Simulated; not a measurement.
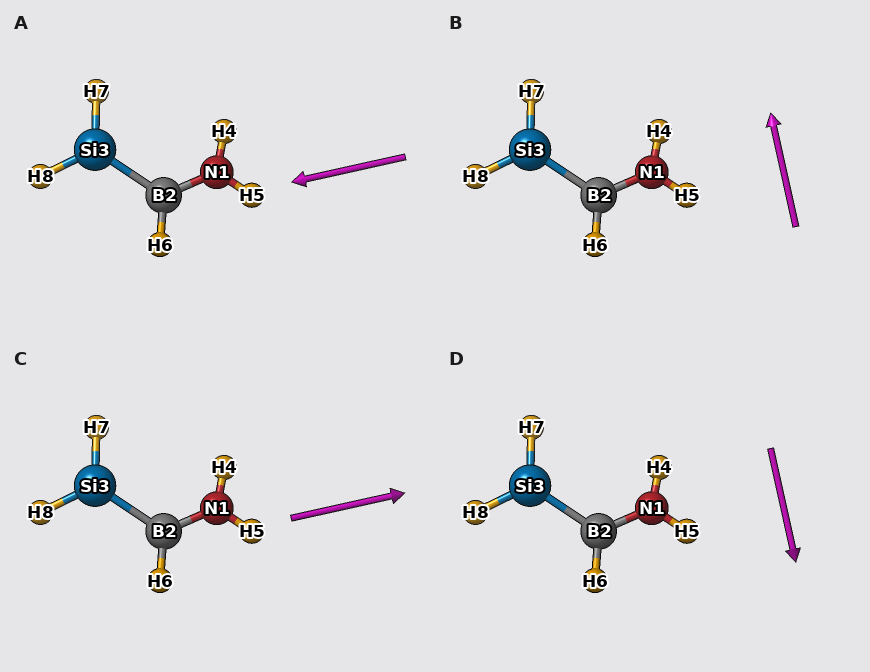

The same molecule four times, each with an arrow. State: neutral, doublet. The geometry was computed by an optimisation with PBE0-D4/def2-TZVP. No frequency run is at hand to confirm it as a minimum. Level of theory: UKS PBE0-D4/def2-TZVP.

Which arrow points along the dipole moment, from the negative to the positive end?

Answer. C. The dipole moment is 2.20 D; it points from the side of H8 to the side of H5 (the outermost atoms at the two ends).

The PBE0-D4/def2-TZVP relaxation behind this (8 atoms in its input) took 54 s of wall time on 2 threads of Arm Neoverse V1. The host was shared, and the program was a development build.
